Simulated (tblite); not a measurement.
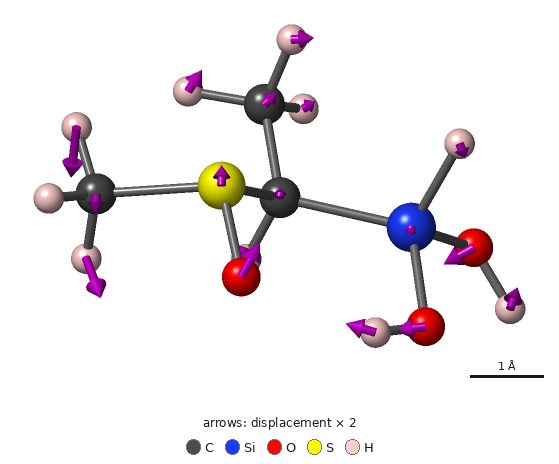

This is a relaxation of C₃H₁₀O₃SSi. The starting structure is drawn; purple arrows show the displacements, 2 times their true length. The two geometries are superimposed by the best rigid fit.

A ball-and-stick model, seen from a free direction.

These are results of GFN2-xTB geometry optimisation, gas phase in tblite 0.8.0, not measurements. 

### Which element moves most?

Hydrogen: up to 0.40 Å, against 0.27 Å for oxygen.

### Describe the change and its energy.

The atom that moves furthest after the best rigid fit is an H atom (0.40 Å). Largest moves by element: H 0.40 Å, O 0.27 Å, S 0.15 Å, C 0.14 Å, Si 0.07 Å. Near-neighbour distances that change, for instance: O–Si 1.675 → 1.614 Å, C–Si 1.874 → 1.906 Å, H–Si 1.494 → 1.463 Å, C–S 1.815 → 1.845 Å. Bond angles that change, for instance: C–Si–O 113.0° → 105.2°, Si–O–H 112.7° → 118.8°, O–Si–H 106.8° → 110.7°. Groups turn about O–Si by about 30°. Over 98 geometry steps the energy falls by 0.247 eV. Cost: 1.3 s on 1 thread of Arm Neoverse N1, on a shared host.
